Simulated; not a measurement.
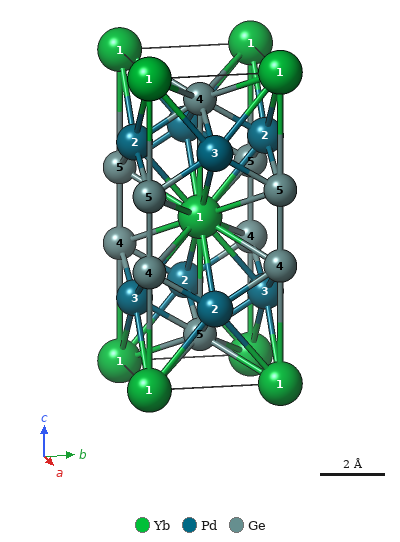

*The structure as given in the input (ball-and-stick view of the cell 2 times as large as that of the calculation, set on its symmetry axes, seen slightly off an axis; atoms are numbered from 1 in the order of the input). An atom can appear more than once, as a periodic image.*

# Run report: YbGe2Pd2, geometry relaxation

YbGe2Pd2 (I4/mmm, 5 atoms in the cell), set up with DFT, scan0x, plane waves, PAW.

The structure was built on a prototype by a generator; it need not be a known phase.

The input:
```yaml
crystal:
  lattice:
    - [-2.1157139289, 2.1157139289, 5.0331168823]
    - [2.1157139289, -2.1157139289, 5.0331168823]
    - [2.1157139289, 2.1157139289, -5.0331168823]
  atoms:
    - { symbol: Yb, position: [0.0, 0.0, 0.0] }
    - { symbol: Pd, position: [0.75, 0.25, 0.5] }
    - { symbol: Pd, position: [0.25, 0.75, 0.5] }
    - { symbol: Ge, position: [0.3781080332, 0.3781080332, 0.0] }
    - { symbol: Ge, position: [0.6218919668, 0.6218919668, 0.0] }
basis:
  ecutwfc: 420
kpoints:
  mp_grid: { grid: [10, 10, 10] }
hamiltonian:
  xc: scan0x
scf:
  occupations: { method: gaussian, width: 0.05 }
  max_iter: 75
output:
  forces: true
  eigenvalues: true
  stress: true
relax:
  adjacent_minimum: "off"
  f_tol: 0.005
  max_steps: 80
  cell: { stress_tol: 0.05 }
```

Command:
```bash
dft run input.yaml --threads 8 --pin off --max-ram 14336MiB --backend cpu --events-out ev --progress --plain --runs-dir out
```

Output:
```
Error: YAML parse error: error: line 17 column 7: hamiltonian.xc: unknown variant `scan0x`, expected one of `lda`, `lda-pw`, `pw92`, `pbe`, `pbesol`, `rpbe`, `revpbe`, `blyp`, `pbe0`, `revpbe0`, `b3lyp`, `b3lyp5`, `hse06`, `wpbeh`, `hiss`, `lc_wpbe`, `cam_b3lyp`, `hf`, `r2scan`, `r2scanh`, `r2scan0`, `r2scan50`
  --> <input>:17:7
   |
15 |   mp_grid: { grid: [10, 10, 10] }
16 | hamiltonian:
17 |   xc: scan0x
   |       ^ hamiltonian.xc: unknown variant `scan0x`, expected one of `lda`, `lda-pw`, `pw92`, `pbe`, `pbesol`, `rpbe`, `revpbe`, `blyp`, `pbe0`, `revpbe0`, `b3lyp`, `b3lyp5`, `hse06`, `wpbeh`, `hiss`, `lc_wpbe`, `cam_b3lyp`, `hf`, `r2scan`, `r2scanh`, `r2scan0`, `r2scan50`
18 | scf:
19 |   occupations: { method: gaussian, width: 0.05 }
   |
```

What the run reported:

| quantity | value |
| --- | --- |
| outcome | refused by the program |
| space group (tolerance 0.01 Å) | I4/mmm (139) |
| hardware | 8 threads of Arm Neoverse V2, 24 GiB of memory available, shared host |

What went wrong:

A setting was made wrong on purpose: an unknown functional (`hamiltonian.xc`). The program refused the input: “YAML parse error: error: line 17 column 7: hamiltonian.xc: unknown variant `scan0x`, expected one of `lda`, `lda-pw`, `pw92`, `pbe`, `pbesol`, `rpbe`, `revpbe`, `blyp`, `pbe0`, `revpbe0`, `b3lyp`, `b3lyp5`, `hse06`, `wpbeh`, `hiss`, `lc_wpbe`, `cam_b3lyp`, `hf`, `r2scan`, `r2scanh`, `r2scan0`, `r2scan50` …”

Run time: the run behind this (5 atoms in its input) lasted 0.02 s of wall time on 8 threads of Arm Neoverse V2. The machine was shared, so the time is rough. The program was a development build.
